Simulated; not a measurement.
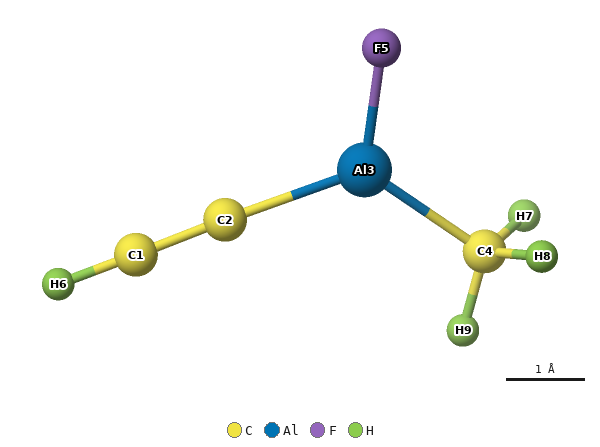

**Figure 1.** The structure as given in the input (ball-and-stick view, seen at a tilt; atoms are numbered from 1 in the order of the input). Sticks mark near contacts. Bond lengths as drawn: Al–C 1.91 to 1.95 Å, Al–F 1.67 Å, C–C 1.23 Å and C–H 1.07 to 1.09 Å.

## Frequency calculation of C3H4AlF

The run: frequency calculation of C3H4AlF, SMILES C#[C][Al]([CH3])[F]. Method and program: MP2/6-31G*, RHF.

The geometry was optimised with MP2/6-31G*. Figures and captions count atoms from 1; the log counts them from 0 in places.

Input
```yaml
crystal:
  periodic: [false, false, false]
  atoms:
    - {symbol: C, position_ang: [0.213107, 2.794369, 0.352315]}
    - {symbol: C, position_ang: [0.304020, 1.633230, -0.052780]}
    - {symbol: Al, position_ang: [0.410713, -0.179666, -0.632951]}
    - {symbol: C, position_ang: [-0.441110, -1.675252, 0.274846]}
    - {symbol: F, position_ang: [1.299122, -0.463463, -2.012818]}
    - {symbol: H, position_ang: [0.142240, 3.805570, 0.692847]}
    - {symbol: H, position_ang: [-1.166575, -2.170488, -0.378790]}
    - {symbol: H, position_ang: [0.293830, -2.434192, 0.561781]}
    - {symbol: H, position_ang: [-0.966747, -1.356309, 1.178650]}
basis:
  gaussian: {orbitals: "6-31G*"}
correlation: {method: mp2}
phonons: {temperatures: {t_min: 298.15, t_max: 298.15, t_step: 1}}
```

Launch command:
```bash
dft run molecule.yaml --threads 1 --pin off --max-ram 3480MiB --events-out events.jsonl --progress --plain --runs-dir runs
```

Log
```
Functional definition: HF
  name "HF"
  exchange = exact_x
  correlation = 0
these checks for a lower state are left out or cut short: cluster_reference
927 factors; integrals over basis functions are off by at most 3.6e-4 eV
mean field evaluation 1: about -12440.8124 eV, gradient 3.8e1 eV
mean field evaluation 2: about -12440.8759 eV, gradient 3.8e1 eV
mean field evaluation 4: about -12444.0503 eV, gradient 3.3e0 eV
mean field evaluation 8: about -12444.0905 eV, gradient 5.7e-4 eV
mean field -12444.09054029 eV, -457.3118924480 hartree, gradient 2.4e-6 eV, S^2 0.000000; 0 other end points of the search recorded, 0 dependent functions left out
9 core orbitals not correlated: weight in the atoms' cores, before any rotation towards them, 1.000 or more for the frozen orbitals, at most 0.000 for the correlated occupied ones
reference -12444.09054029 eV, -457.3118924480 hartree; 13, 13 occupied and 65, 65 virtual orbitals, 927 factors
second order -16.44599431 eV of doubles, -0.00000000 eV of singles
the calculation of the forces begins
these checks for a lower state are left out or cut short: starts, cluster_reference, orbital_swaps, neighbouring_geometries, increment
927 factors; integrals over basis functions are off by at most 3.6e-4 eV
mean field evaluation 16: about -12444.0246 eV, gradient 4.2e-1 eV
mean field -12444.09116233 eV, -457.3119153077 hartree, gradient 2.3e-6 eV, S^2 0.000000; 0 other end points of the search recorded, 0 dependent functions left out
[... from here on the field's lines of each further geometry are left out, up to the last ...]
9 core orbitals not correlated: weight in the atoms' cores, before any rotation towards them, 1.000 or more for the frozen orbitals, at most 0.000 for the correlated occupied ones
reference -12444.08995804 eV, -457.3118710508 hartree; 13, 13 occupied and 65, 65 virtual orbitals, 927 factors
second order -16.44649762 eV of doubles, -0.00000000 eV of singles
the calculation of the forces begins
these checks for a lower state are left out or cut short: starts, cluster_reference, orbital_swaps, neighbouring_geometries, increment
927 factors; integrals over basis functions are off by at most 3.5e-4 eV
mean field -12444.09096370 eV, -457.3119080081 hartree, gradient 2.2e-6 eV, S^2 0.000000; 0 other end points of the search recorded, 0 dependent functions left out
9 core orbitals not correlated: weight in the atoms' cores, before any rotation towards them, 1.000 or more for the frozen orbitals, at most 0.000 for the correlated occupied ones
reference -12444.09096370 eV, -457.3119080081 hartree; 13, 13 occupied and 65, 65 virtual orbitals, 927 factors
second order -16.44549256 eV of doubles, -0.00000000 eV of singles
the calculation of the forces begins
mean field evaluation 448: about -12444.0245 eV, gradient 4.0e-1 eV
WARN: phonons: modes at or below zero, which the zero-point energy, F, S and C_V leave out: 1, the lowest at -10.96 cm⁻¹. A minimum has none, and a first-order saddle one
Total energy: -12460.53653460 eV, -457.9162715914 hartree
Atom 0 at     0.213107     2.794369     0.352315 Å, force    -0.000913    -0.000031     0.001523 eV/Å
Atom 1 at     0.304020     1.633230    -0.052780 Å, force     0.000270    -0.000337    -0.000845 eV/Å
Atom 2 at     0.410713    -0.179666    -0.632951 Å, force     0.000774    -0.000339    -0.000270 eV/Å
Atom 3 at    -0.441110    -1.675252     0.274846 Å, force    -0.000027     0.000723     0.000127 eV/Å
Atom 4 at     1.299122    -0.463463    -2.012818 Å, force    -0.000503     0.000079     0.000493 eV/Å
Atom 5 at     0.142240     3.805570     0.692847 Å, force     0.000441     0.000228    -0.000689 eV/Å
Atom 6 at    -1.166575    -2.170488    -0.378790 Å, force    -0.000192    -0.000225    -0.000037 eV/Å
Atom 7 at     0.293830    -2.434192     0.561781 Å, force     0.000093    -0.000084    -0.000081 eV/Å
Atom 8 at    -0.966747    -1.356309     1.178650 Å, force     0.000057    -0.000014    -0.000221 eV/Å
Dipole moment:    -0.215952     0.062628     0.333490 e Å
Vibrations: -10.96 97.29 121.22 200.96 264.59 298.82 520.24 593.51 595.16 697.44 706.43 749.33 894.21 1321.78 1519.62 1520.92 2030.29 3102.15 3188.32 3205.48 3489.62 cm⁻¹, zero-point energy 1.557079 eV
Checks for a lower state left out: cluster_reference
```

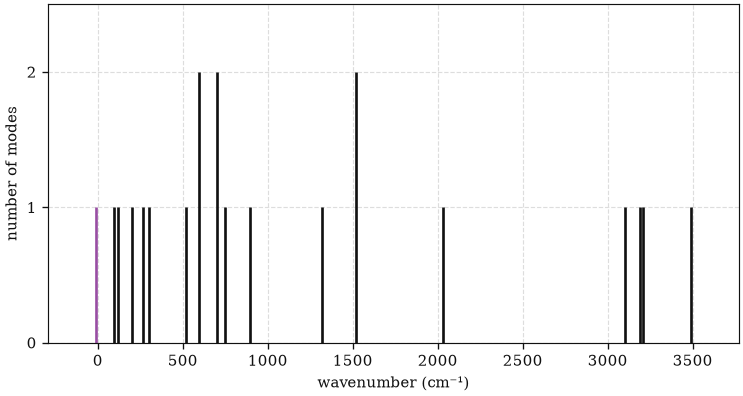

**Figure 2.** Harmonic vibrational wavenumbers from the force constants; neighbouring modes closer than 16 cm⁻¹ are counted in one stick, and imaginary ones are drawn at negative wavenumbers. 21 modes from 11i to 3490 cm⁻¹, 1 imaginary beyond 8i (11i cm⁻¹): not a clean minimum; so soft a mode can be a shallow saddle, an incomplete relaxation or noise of the force constants.

Summary

```json
{"quantity": "outcome", "value": "converged"}
{"quantity": "total energy", "value": "−457.916272 hartree"}
{"quantity": "SCF energy", "value": "−457.311892 hartree"}
{"quantity": "MP2 energy", "value": "−457.916272 hartree"}
{"quantity": "correlation energy", "value": "−0.604379 hartree"}
{"quantity": "basis functions", "value": "87"}
{"quantity": "largest force", "value": "0.002 eV/Å"}
{"quantity": "SCF solution under orbital rotations", "value": "stable"}
{"quantity": "zero-point energy", "value": "0.057222 hartree"}
{"quantity": "wavenumbers, lowest and highest", "value": "11i and 3490 cm⁻¹"}
{"quantity": "hardware", "value": "1 thread of Arm Neoverse V1, 24 GiB of memory available, shared host"}
{"quantity": "wall time", "value": "2.8 min"}
{"quantity": "peak memory", "value": "0.25 GiB"}
```
